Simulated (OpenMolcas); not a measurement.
# C4H10Zn (diethylzinc (DEZ)): the vertical ionisation energy, rung by rung

C4H10Zn: 15 atoms, total charge 0, spin state singlet. SMILES: `CC[Zn]CC`. The shape is that of a PBE0-D4/def2-TZVP optimisation.

Each level gives the vertical ionisation energy (to the doublet cation) (eV). The values are calculated.

| level | kind | program | value (eV) |
| --- | --- | --- | --- |
| HF/6-31G* (spherical functions) | Hartree–Fock | OpenMolcas | 7.58 |
| SVWN5/6-31G* (spherical functions) | LDA | OpenMolcas | 8.13 |
| BLYP/6-31G* (spherical functions) | GGA | OpenMolcas | 7.81 |
| PBE/6-31G* (spherical functions) | GGA | OpenMolcas | 7.97 |
| M06-L/6-31G* (spherical functions) | meta-GGA | OpenMolcas | 8.08 |
| r2SCAN/6-31G* (spherical functions) | meta-GGA | OpenMolcas | 8.05 |
| B3LYP/6-31G* (spherical functions) | global hybrid | OpenMolcas | 8.16 |
| PBE0/6-31G* (spherical functions) | global hybrid | OpenMolcas | 8.21 |

The values span 7.58 to 8.21 eV. Spin contamination of the reference (⟨S²⟩ at least 0.1 too high) touches HF/6-31G*.

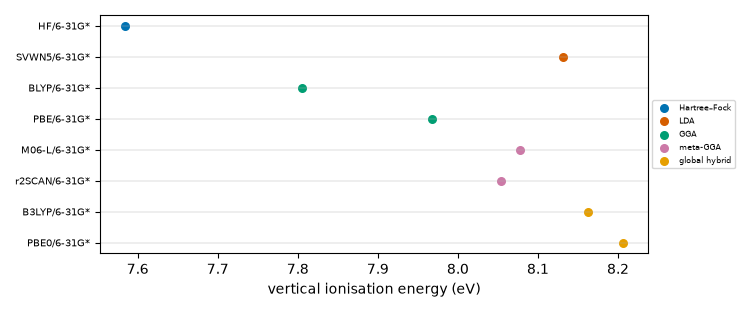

The values of the table, level by level.

Cost: 16 timed runs behind this (inputs of 15 atoms) needed 21 s to 2.1 min of wall time each (median 81 s), on one thread of Intel Xeon 6975P-C (Granite Rapids) or Intel Xeon Platinum 8488C (Sapphire Rapids). Launch command of the longest: `pymolcas job.inp > job.log`. The hosts were shared with other jobs.
